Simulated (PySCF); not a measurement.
**Es(90+), Fm(91+), Md(92+): fine-structure interval with spin-orbit coupling**

Each state of these ions is computed at each level; their differences give the fine-structure interval. How far do the methods differ?

Program: PySCF 2.14.0. Level of theory: two-component X2C-1e, generalised determinants. These are calculated values, not measurements, unless marked.

## 1. What is computed

```
Elements                                  : einsteinium (Z = 99), fermium (Z = 100), mendelevium (Z = 101)
Basis                                     : one for each species, given in its step
Hamiltonian                               : two-component X2C-1e, Gaussian nucleus, no Breit or QED terms; spin-orbit coupling, run by run: screened by Boettger's factors; bare
Core shells frozen in the correlated runs : none (for Es(90+))
State 1                                   : Es(90+) 2p J=1/2: [He] 2s2 2p5; 2p1/2 filled at m_j = +1/2; 2p3/2 filled at m_j = -3/2, -1/2, +1/2, +3/2
State 2                                   : Fm(91+) 2p J=1/2: [He] 2s2 2p5; 2p1/2 filled at m_j = +1/2; 2p3/2 filled at m_j = -3/2, -1/2, +1/2, +3/2
State 3                                   : Md(92+) 2p J=1/2: [He] 2s2 2p5; 2p1/2 filled at m_j = +1/2; 2p3/2 filled at m_j = -3/2, -1/2, +1/2, +3/2
Needed too, but not shown                 : Es(90+) [He] 2s2 2p5 (2P), Fm(91+) [He] 2s2 2p5 (2P), Md(92+) [He] 2s2 2p5 (2P)
Methods                                   : GHF, GMP2
```

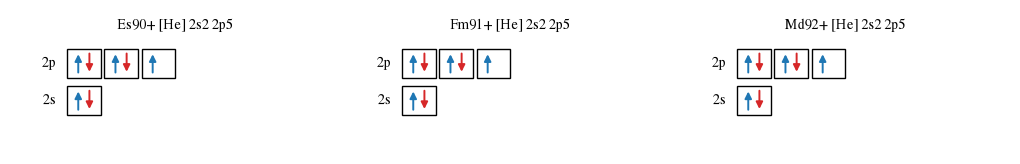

Outer shells as boxes.

A driver program built on PySCF's X2C-1e integrals ran all steps in one process from the settings above; there is no separate input file.

The integrals over 111 functions and the set-up took 0.94 s of CPU time.

## 2. Es(90+) 2p J=1/2

Basis: an uncontracted even-tempered set (16 s from 94 bohr⁻², ratio 2.4; 14 p from 120 bohr⁻², ratio 2.4; 5 d from 410 bohr⁻², ratio 2.6; 4 f from 610 bohr⁻², ratio 2.6).

Level: GHF (screened spin-orbit).

The program printed:

```text
cycle= 1 E= -20310.5481442913  delta_E= -2.03e+04  |FDS-SDF|= 1.64
cycle= 2 E= -20310.5764296388  delta_E= -0.0283  |FDS-SDF|= 0.0277
cycle= 3 E= -20310.5764399397  delta_E= -1.03e-05  |FDS-SDF|= 0.000463
cycle= 4 E= -20310.5764399420  delta_E= -2.25e-09  |FDS-SDF|= 8.35e-06
```

It used 8.3 s of CPU time after the integrals (shared host).

Occupied spinors:

```tsv
spinor shell	electrons	mean energy (eV)	weight of the nominal j	rms radius (bohr)
1s1/2	2	-149920.5	1.000	0.0135
2s1/2	2	-36703.1	1.000	0.0542
2p1/2	1	-36047.5	1.000	0.0449
2p3/2	4	-30241.6	1.000	0.0548
```

M_J = 1/2, ⟨J²⟩ = 0.750, ⟨L²⟩ = 2.070, ⟨S²⟩ = 0.820.

Level: GMP2 (screened spin-orbit).

This step left no log, only its results.

CPU time 0.53 s on a shared host, the integrals not counted.

With 9 electrons correlated and 26 very high virtual spinors dropped, the MP2 correlation energy is -0.46103 hartree. Largest pairs: 2p3/2-2p3/2 -0.1083, 1s1/2-1s1/2 -0.0885, 2p3/2-2s1/2 -0.0792, 2p1/2-2p3/2 -0.0602, 1s1/2-2s1/2 -0.0326.

At this charge the one-electron X2C treatment keeps the bare 1/r₁₂, with no two-electron picture change or Breit term, which inflates the 1s pair energies well beyond their four-component values.

Level: GHF (bare spin-orbit).

The program printed:

```text
cycle= 1 E= -20311.4132023318  delta_E= -2.03e+04  |FDS-SDF|= 1.67
cycle= 2 E= -20311.4422222124  delta_E= -0.029  |FDS-SDF|= 0.0282
cycle= 3 E= -20311.4422328127  delta_E= -1.06e-05  |FDS-SDF|= 0.000465
cycle= 4 E= -20311.4422328150  delta_E= -2.31e-09  |FDS-SDF|= 7.96e-06
```

CPU time 7.7 s on a shared host, the integrals not counted.

Occupied spinors:

```tsv
spinor shell	electrons	mean energy (eV)	weight of the nominal j	rms radius (bohr)
1s1/2	2	-149919.6	1.000	0.0135
2s1/2	2	-36703.0	1.000	0.0542
2p1/2	1	-36175.5	1.000	0.0447
2p3/2	4	-30215.6	1.000	0.0548
```

M_J = 1/2, ⟨J²⟩ = 0.750, ⟨L²⟩ = 2.073, ⟨S²⟩ = 0.823.

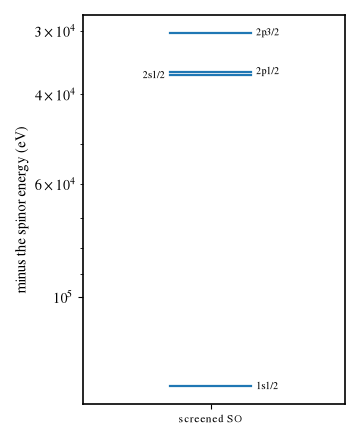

The outer spinor energies of Es(90+) 2p J=1/2 on a logarithmic scale.

## 3. Fm(91+) 2p J=1/2

Basis: an even-tempered Gaussian basis (16 s from 96 bohr⁻², ratio 2.4; 14 p from 120 bohr⁻², ratio 2.4; 5 d from 420 bohr⁻², ratio 2.6; 4 f from 620 bohr⁻², ratio 2.6).

Level: GHF (screened spin-orbit).

The program printed:

```text
cycle= 1 E= -20807.4694366576  delta_E= -2.08e+04  |FDS-SDF|= 1.7
cycle= 2 E= -20807.4987620444  delta_E= -0.0293  |FDS-SDF|= 0.0285
cycle= 3 E= -20807.4987725956  delta_E= -1.06e-05  |FDS-SDF|= 0.000471
cycle= 4 E= -20807.4987725979  delta_E= -2.33e-09  |FDS-SDF|= 7.79e-06
```

It used 5.7 s of CPU time after the integrals (shared host).

Occupied spinors:

```tsv
spinor shell	electrons	mean energy (eV)	weight of the nominal j	rms radius (bohr)
1s1/2	2	-153685.2	1.000	0.0133
2s1/2	2	-37692.4	1.000	0.0533
2p1/2	1	-37026.4	1.000	0.0441
2p3/2	4	-30913.4	1.000	0.0541
```

M_J = 1/2, ⟨J²⟩ = 0.750, ⟨L²⟩ = 2.074, ⟨S²⟩ = 0.824.

Level: GMP2 (screened spin-orbit).

The driver printed no log here.

CPU time 0.54 s on a shared host, the integrals not counted.

With 9 electrons correlated and 26 very high virtual spinors dropped, the MP2 correlation energy is -0.46598 hartree. Largest pairs: 2p3/2-2p3/2 -0.1086, 1s1/2-1s1/2 -0.0905, 2p3/2-2s1/2 -0.0797, 2p1/2-2p3/2 -0.0604, 1s1/2-2s1/2 -0.0337.

Level: GHF (bare spin-orbit).

The program printed:

```text
cycle= 1 E= -20808.4678219198  delta_E= -2.08e+04  |FDS-SDF|= 1.72
cycle= 2 E= -20808.4979193985  delta_E= -0.0301  |FDS-SDF|= 0.029
cycle= 3 E= -20808.4979302590  delta_E= -1.09e-05  |FDS-SDF|= 0.000473
cycle= 4 E= -20808.4979302614  delta_E= -2.36e-09  |FDS-SDF|= 7.44e-06
```

CPU time 5.8 s on a shared host, the integrals not counted.

Occupied spinors:

```tsv
spinor shell	electrons	mean energy (eV)	weight of the nominal j	rms radius (bohr)
1s1/2	2	-153684.2	1.000	0.0133
2s1/2	2	-37692.3	1.000	0.0533
2p1/2	1	-37161.3	1.000	0.0439
2p3/2	4	-30886.6	1.000	0.0542
```

M_J = 1/2, ⟨J²⟩ = 0.750, ⟨L²⟩ = 2.077, ⟨S²⟩ = 0.827.

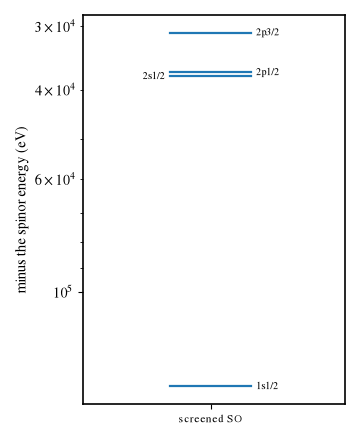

The outer spinor energies of Fm(91+) 2p J=1/2 on a logarithmic scale.

## 4. Md(92+) 2p J=1/2, method by method

Basis: an even-tempered Gaussian basis (16 s from 98 bohr⁻², ratio 2.4; 14 p from 130 bohr⁻², ratio 2.4; 5 d from 430 bohr⁻², ratio 2.6; 4 f from 640 bohr⁻², ratio 2.6).

Level: GHF (screened spin-orbit).

The program printed:

```text
cycle= 1 E= -21314.2331390200  delta_E= -2.13e+04  |FDS-SDF|= 1.75
cycle= 2 E= -21314.2635622924  delta_E= -0.0304  |FDS-SDF|= 0.0292
cycle= 3 E= -21314.2635731098  delta_E= -1.08e-05  |FDS-SDF|= 0.000477
cycle= 4 E= -21314.2635731122  delta_E= -2.4e-09  |FDS-SDF|= 7.25e-06
```

It used 6.9 s of CPU time after the integrals (shared host).

Occupied spinors:

```tsv
spinor shell	electrons	mean energy (eV)	weight of the nominal j	rms radius (bohr)
1s1/2	2	-157529.6	1.000	0.0131
2s1/2	2	-38705.1	1.000	0.0524
2p1/2	1	-38028.9	1.000	0.0433
2p3/2	4	-31593.1	1.000	0.0535
```

M_J = 1/2, ⟨J²⟩ = 0.750, ⟨L²⟩ = 2.078, ⟨S²⟩ = 0.828.

Level: GMP2 (screened spin-orbit).

The driver printed no log here.

CPU time 0.53 s on a shared host, the integrals not counted.

With 9 electrons correlated and 26 very high virtual spinors dropped, the MP2 correlation energy is -0.47113 hartree. Largest pairs: 2p3/2-2p3/2 -0.1089, 1s1/2-1s1/2 -0.0927, 2p3/2-2s1/2 -0.0802, 2p1/2-2p3/2 -0.0606, 1s1/2-2s1/2 -0.0348.

Level: GHF (bare spin-orbit).

The program printed:

```text
cycle= 1 E= -21315.3776765782  delta_E= -2.13e+04  |FDS-SDF|= 1.78
cycle= 2 E= -21315.4089116886  delta_E= -0.0312  |FDS-SDF|= 0.0296
cycle= 3 E= -21315.4089228257  delta_E= -1.11e-05  |FDS-SDF|= 0.000478
cycle= 4 E= -21315.4089228281  delta_E= -2.44e-09  |FDS-SDF|= 6.94e-06
```

CPU time 6.5 s on a shared host, the integrals not counted.

Occupied spinors:

```tsv
spinor shell	electrons	mean energy (eV)	weight of the nominal j	rms radius (bohr)
1s1/2	2	-157528.5	1.000	0.0131
2s1/2	2	-38704.9	1.000	0.0524
2p1/2	1	-38171.3	1.000	0.0431
2p3/2	4	-31565.5	1.000	0.0536
```

M_J = 1/2, ⟨J²⟩ = 0.750, ⟨L²⟩ = 2.081, ⟨S²⟩ = 0.831.

## 5. The energy differences

Fine-structure interval: Es(90+) [He] 2s2 2p5 [2p1/2^2 2p3/2^3, M_J = 3/2] → Es(90+) [He] 2s2 2p5 [2p1/2^1 2p3/2^4, M_J = 1/2].

```tsv
method	value (eV)
GHF (screened spin-orbit)	5706.7
GMP2 (screened spin-orbit)	5707.0
GHF (bare spin-orbit)	5858.3
```

Fine-structure interval: Fm(91+) [He] 2s2 2p5 [2p1/2^2 2p3/2^3, M_J = 3/2] → Fm(91+) [He] 2s2 2p5 [2p1/2^1 2p3/2^4, M_J = 1/2].

```tsv
method	value (eV)
GHF (screened spin-orbit)	6009.8
GMP2 (screened spin-orbit)	6010.2
GHF (bare spin-orbit)	6169.1
```

Fine-structure interval: Md(92+) [He] 2s2 2p5 [2p1/2^2 2p3/2^3, M_J = 3/2] → Md(92+) [He] 2s2 2p5 [2p1/2^1 2p3/2^4, M_J = 1/2].

```tsv
method	value (eV)
GHF (screened spin-orbit)	6328.3
GMP2 (screened spin-orbit)	6328.7
GHF (bare spin-orbit)	6495.8
```

The differences also use runs on Es(90+) [He] 2s2 2p5 (2P), Fm(91+) [He] 2s2 2p5 (2P), Md(92+) [He] 2s2 2p5 (2P), which are not shown here.

## 6. What came out

| quantity | value |
| --- | --- |
| fine-structure interval, Es(90+) → 2p J=1/2 | GHF (screened spin-orbit) 5706.7, GMP2 (screened spin-orbit) 5707.0 eV |
| fine-structure interval, Fm(91+) → 2p J=1/2 | GHF (screened spin-orbit) 6009.8, GMP2 (screened spin-orbit) 6010.2 eV |
| fine-structure interval, Md(92+) → 2p J=1/2 | GHF (screened spin-orbit) 6328.3, GMP2 (screened spin-orbit) 6328.7 eV |

For the first difference the methods span 151.60 eV, from GHF (screened spin-orbit) (5706.7) to GHF (bare spin-orbit) (5858.3). No reference value is at hand in this session. The basis is finite, and no extrapolation was made.
